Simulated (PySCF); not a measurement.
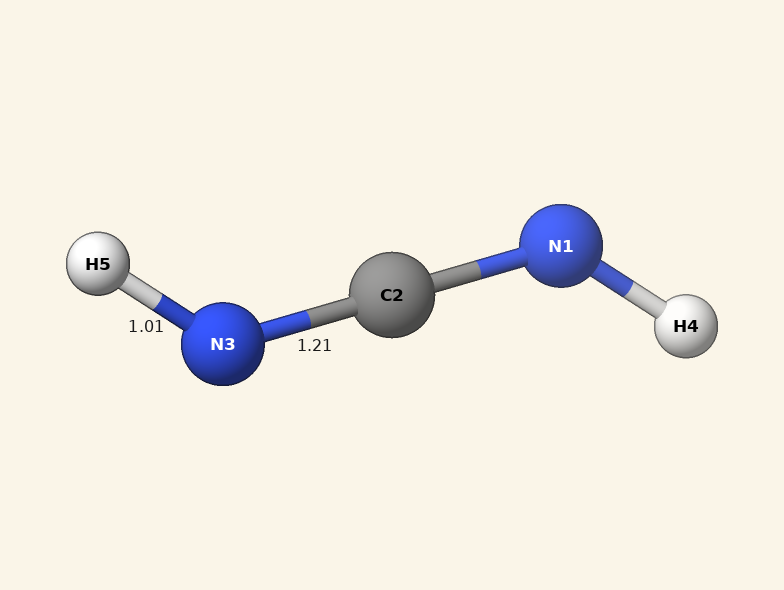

Bond lengths are marked in Å; every bond is drawn as one stick. The geometry was computed by an optimisation with PBE0-D3(BJ)/def2-SVP. No frequency run is at hand to confirm it as a minimum.

Which of the marked bonds are single, double, triple or aromatic?

C2–N3 double; N3–H5 single.

Write the SMILES.

N=C=N

The PBE0-D3(BJ)/def2-SVP geometry optimisation behind this (5 atoms in its input) took 3.2 s (wall time) on one thread (processor not recorded).
